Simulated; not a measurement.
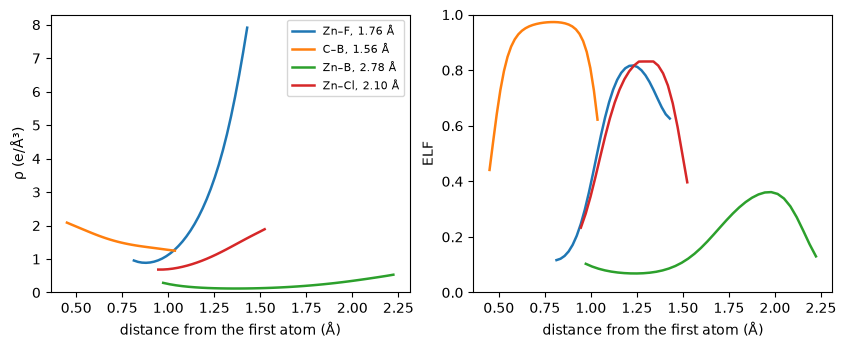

Figure. C3H9B···ClFZn. Total electron density and electron localisation function along straight lines between neighbouring atoms. The curves leave out the atomic cores.

The reactant side of a reaction path; geometry: PBE0-D4/def2-TZVP.

The calculation used RKS PBE0-D4/def2-TZVPP.

```xyz
16

B    -0.2529   -0.3430   -0.1403
C     1.0255   -0.9072    0.5963
C    -0.1231    0.7260   -1.2963
C    -1.6355   -1.0340    0.0991
Zn    1.1284    1.8331    0.8977
Cl   -0.6465    1.8812    2.0222
F     2.7097    2.1230    0.1848
H     1.9701   -0.3523    0.5116
H     1.2335   -1.8565    0.0775
H     0.8460   -1.1776    1.6387
H    -0.9793    1.3989   -1.3723
H     0.8106    1.2991   -1.3828
H    -0.1390    0.1205   -2.2167
H    -2.4863   -0.3733   -0.0799
H    -1.7365   -1.4840    1.0886
H    -1.7247   -1.8543   -0.6282
```

What can be read from the curves?

Answer. Zn–F (1.76 Å): ρ is about 0.89 e/Å³ halfway; the ELF peaks at about 0.80 in the valence shell of F, 0.5 Å from its nucleus, and is about 0.15 at the midpoint.
C–B (1.56 Å): ρ at the midpoint is about 1.4 e/Å³; the ELF peaks at about 1 between the atoms, as expected for a shared electron pair.
Zn5···B1 (2.78 Å): the density falls to about 0.12 e/Å³ on the way; the ELF dips to about 0.05 between them.
Zn–Cl (2.10 Å): ρ at the midpoint is about 0.74 e/Å³; the ELF peaks at about 0.85 in the valence shell of Cl, 0.8 Å from its nucleus, and is about 0.50 at the midpoint.

Run time: the PBE0-D4/def2-TZVPP run behind this (16 atoms in its input) needed 13 s of wall time on one NVIDIA H100 GPU, with 4 threads of AMD EPYC 7R13. Launch command: `dft run in.yaml --threads 4 --pin off --events-out ev --progress --plain --max-ram 66560MiB --backend cuda --devices 0, --max-vram 37GiB`. The host and GPU were shared, so the time is rough. The program was a development build.
